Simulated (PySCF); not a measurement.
# Run report: Co, atomic calculation

Co, configuration 1s2 2s2 2p6 3s2 3p6 3d6 4s2 5s1, multiplicity 6. Computed at this level: unrestricted r2SCANh, def2-QZVPPD, non-relativistic, point nucleus (PySCF).

Key numbers:

| quantity | value |
| --- | --- |
| outcome | converged |
| total energy | −1382.3056 hartree |
| kinetic energy | 1380.3281 hartree |
| ⟨S²⟩ | 8.759 |
| ⟨L²⟩ | 6.01 |
| SCF iterations | 7 |
| hardware | 1 CPU thread, shared host |
| CPU time | 8.3 s (integrals apart) |

Notes:

The driver held the occupations shell by shell, and empty p levels lie below the filled 5s. The script shown fixes the counts by irreducible representation only, so by itself it can fall to another configuration. This is not the ground configuration of the species.

Input file:
```python
from pyscf import gto, scf, dft, mp, cc
import basis_set_exchange as bse
mol = gto.M(atom="Co 0 0 0", charge=0, spin=5, symmetry="D2h",
            basis=gto.basis.parse(bse.get_basis("def2-QZVPPD", elements=["Co"], fmt="nwchem")))
mf = dft.UKS(mol, xc="HYB_MGGA_XC_R2SCANH")
mf.irrep_nelec = {'Ag': (7, 4), 'B1g': (1, 1), 'B2g': (1, 0), 'B3g': (1, 0), 'B1u': (2, 2), 'B2u': (2, 2), 'B3u': (2, 2)}
mf.kernel()
```

The script is an equivalent of what the driver set up; the driver started from orbitals of its own, so the log can be shorter than this script's would be, and it computed the properties (radii, ⟨L²⟩, response) afterwards. It held the occupations shell by shell, which the script's counts by irreducible representation don't always enforce.

Output (extracts):
```
damping factor = 0
level_shift factor = 0
DIIS = <class 'pyscf.scf.diis.CDIIS'>
diis_start_cycle = 1
diis_space = 10
diis_damp = 0
SCF conv_tol = 1e-09
SCF conv_tol_grad = None
number electrons alpha = 16  beta = 11
XC functionals = HYB_MGGA_XC_R2SCANH
    M. Bursch, H. Neugebauer, S. Ehlert, and S. Grimme.,  J. Chem. Phys. 156, 134105 (2022)
cycle= 1 E= -1382.3050263833  delta_E= -0.0119  |g|= 0.0586  |ddm|= 0.947
cycle= 2 E= -1382.30502245174  delta_E= 3.93e-06  |g|= 0.0594  |ddm|= 0.271
cycle= 3 E= -1382.3056377459  delta_E= -0.000615  |g|= 0.00291  |ddm|= 0.0611
cycle= 4 E= -1382.30563935123  delta_E= -1.61e-06  |g|= 0.000302  |ddm|= 0.00649
cycle= 5 E= -1382.30563940498  delta_E= -5.38e-08  |g|= 4.26e-05  |ddm|= 0.0018
cycle= 6 E= -1382.30563940745  delta_E= -2.47e-09  |g|= 6.57e-06  |ddm|= 0.00051
cycle= 7 E= -1382.30563940751  delta_E= -6.48e-11  |g|= 2.04e-06  |ddm|= 9.25e-05
converged SCF energy = -1382.30563940751  <S^2> = 8.7585125  2S+1 = 6.0028368
```

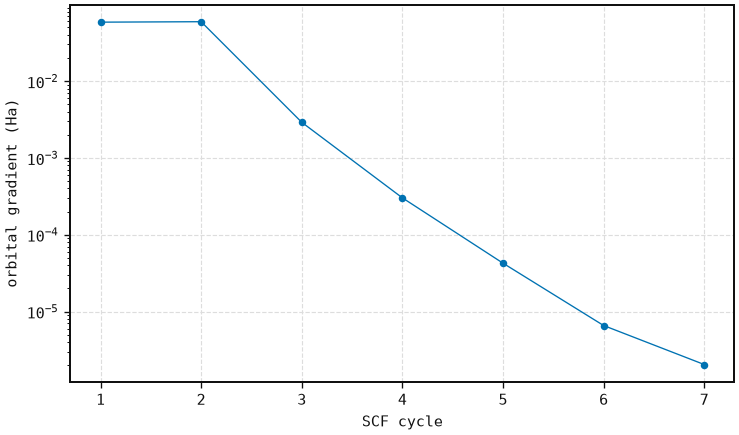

**Figure 1.** Convergence: orbital gradient against the SCF cycle. The residual falls almost steadily, with no more than small rises or pauses. It goes from 0.059 to 2.0×10⁻⁶ in 7 steps.

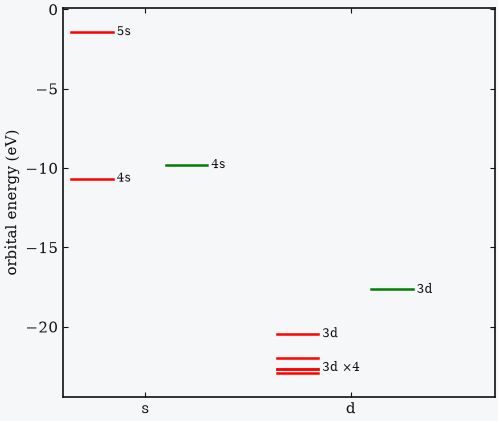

**Figure 2.** Orbital energies of the mean field, from the top down to −22.9 eV, by angular momentum, α spin at the left of each column and β at the right; ×n counts the orbitals under one label. Empty levels that the record names by l alone aren't drawn. The highest filled orbital is 5s α at −1.44 eV, the lowest empty one d β at −14.1 eV.
